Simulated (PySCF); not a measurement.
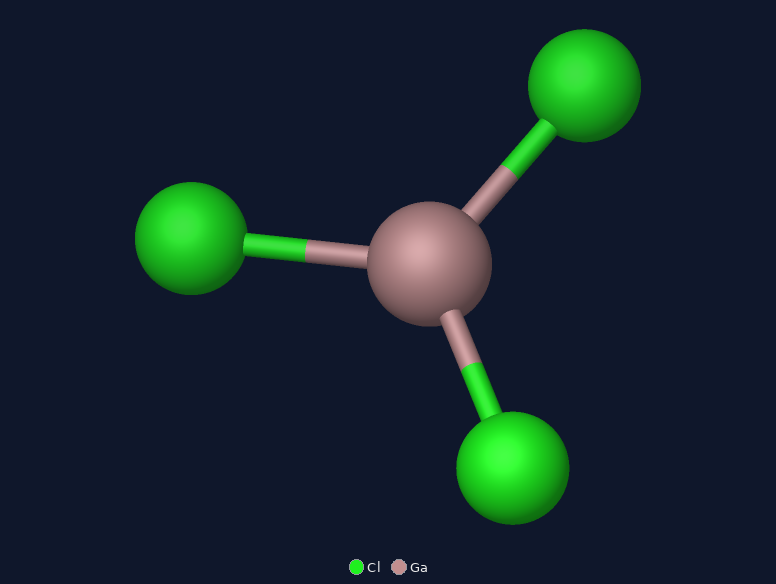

The geometry was computed by an optimisation with GFN2-xTB. No frequency run is at hand to confirm it as a minimum. Method: CAM-B3LYP/def2-SVPD, gas phase (PySCF 2.14.0). Excitations: vertical, linear response.

What does the calculation give?

The species is GaCl3 (`[Cl][Ga]([Cl])[Cl]`).
- HOMO energy (Kohn–Sham orbital): −10.93 eV
- LUMO energy (Kohn–Sham orbital): −1.10 eV
- HOMO–LUMO gap: 9.83 eV
- mean static polarisability: 65.4 bohr³
- lowest vertical singlet excitation: 6.37 eV
- its oscillator strength: 0.000
- brightest of the 8 lowest singlets: 6.81 eV
- its oscillator strength: 0.06

The geometry is semi-empirical. Around Ga such bond lengths and angles can be off by a tenth of an ångström or more and by several degrees, and values that hang on the shape move with them.

The TDDFT CAM-B3LYP/def2-SVPD run behind this (4 atoms in its input) needed 9 s of wall time on one thread (processor not recorded).
